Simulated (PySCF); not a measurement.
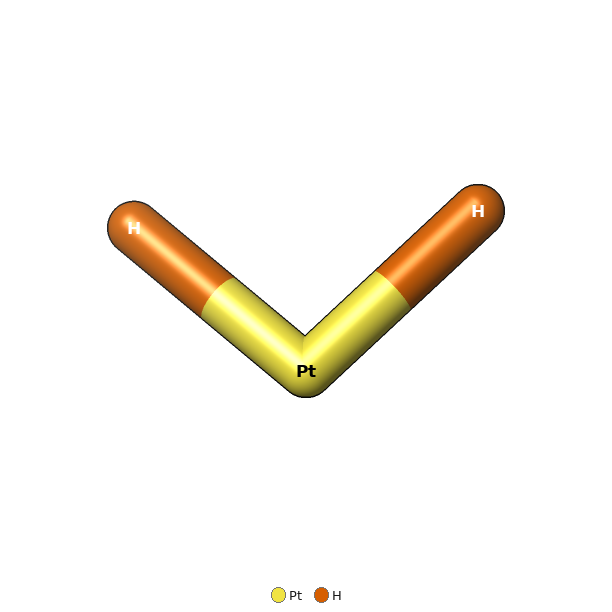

Rendered structure (stick style). Every bond is drawn as one stick, whatever its order.

The species is neutral and a spin singlet. Computed geometry: PBE0/x2c-TZVP (spin-free X2C) optimisation.

Which formula does it have?

Answer. PtH2, 3 atoms: 1 platinum and 2 hydrogen.

Which point group does it belong to?

Answer. C2v.

How many bonds of each kind are drawn?

Answer. 2 Pt–H. Sticks follow a distance rule.

The parts below concern this one geometry. Atoms keep their numbers from picture to picture.

**Electronic properties**

Method: RKS-based PBE0, Pt x2c-TZVPall, H x2c-TZVPall; spin-free X2C-1e, Gaussian nucleus; density fitting (PySCF 2.14.0).

Give the HOMO energy (Kohn–Sham orbital) at this level.

Answer. −6.63 eV.

What is the mean static polarisability?

Answer. 38.2 bohr³.

What is the ideal-gas entropy at 298 K (rigid rotor, harmonic)?

Answer. 231.3 J/(mol K).

Estimate the LUMO energy (Kohn–Sham orbital).

Answer. −2.20 eV.

**Vibrations**

Harmonic vibrations computed with RKS-based PBE0, Pt x2c-TZVPall, H x2c-TZVPall; spin-free X2C-1e, Gaussian nucleus; density fitting (PySCF 2.14.0) at a stationary point of the same level.

List the wavenumbers.

Answer. 3 modes: 808, 2522, 2569 cm⁻¹.

**Dipole moment**

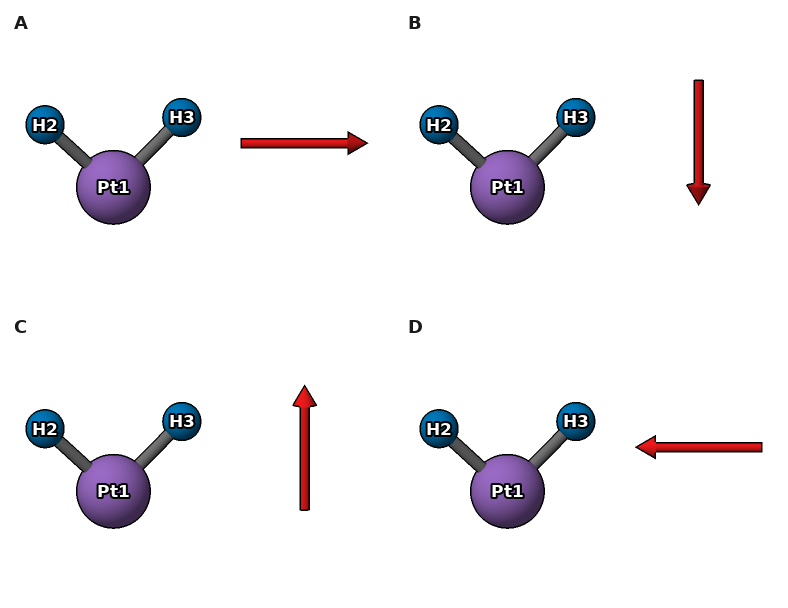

The same molecule four times, each with an arrow. Level of theory: RKS-based PBE0, Pt x2c-TZVPall, H x2c-TZVPall; spin-free X2C-1e, Gaussian nucleus; density fitting (PySCF 2.14.0).

Which arrow points along the dipole moment, from the negative to the positive end?

Answer. B. The dipole moment is 1.45 D; it points from the side of H2, H3 to the side of Pt1 (the outermost atoms at the two ends).

The search tried a few shapes and spins; others may lie lower.

Run times: of two timed runs behind this (inputs of 3 atoms), the shorter needed 17 s of wall time and the longer 41 s, on 4 threads (processor not recorded).
